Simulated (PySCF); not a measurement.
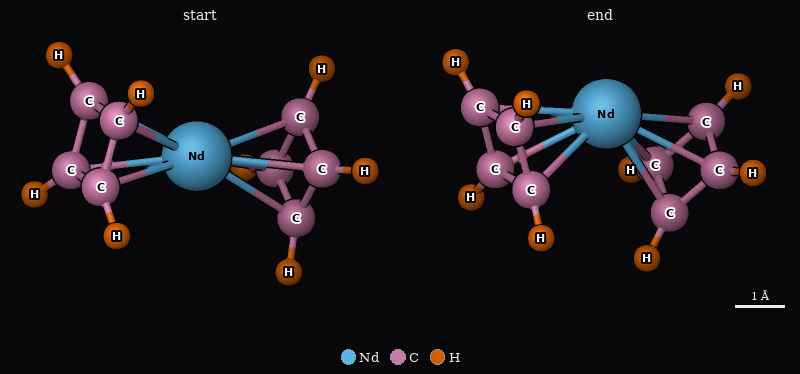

The structure of C8H8Nd (charge −1) before (left) and after (right) a relaxation, at one scale.

A ball-and-stick model, seen at a tilt.

The start is a saddle point found before, displaced along its imaginary mode.

These are results of RKS TPSS, Nd lcecp-1-SVP with ECP49, C def2-SVP, H def2-SVP; non-relativistic Hamiltonian with scalar-relativistic core potentials; density fitting (PySCF), not measurements. 

Q: Summarise the run.

A: The relaxation stopped without meeting its thresholds, so the last structure isn't shown to be converged. After 59 geometry steps the energy has fallen by 0.416 eV. Largest force component: 1.2 eV/Å at the start, 0.089 eV/Å at the end. An H atom moves most after the best rigid fit: 1.08 Å. By element the largest moves are H 1.08 Å, Nd 0.91 Å, C 0.71 Å. Among the contacts that change: C–Nd 2.727 → 2.541 Å, C–Nd 2.702 → 2.564 Å, C–Nd 2.588 → 2.697 Å, C–Nd 2.645 → 2.551 Å. Among the angles between lasting bonds that change: Nd–C–H 139.6° → 113.4°, Nd–C–H 104.7° → 129.3°, Nd–C–H 135.1° → 114.4°.

Limits of the set-up: the basis has no diffuse functions, which an anion needs.

Run time: the PySCF run behind this (17 atoms in its input) lasted 15 min of wall time on 4 threads of Arm Neoverse V1. The host was shared with other jobs, which can slow a run.
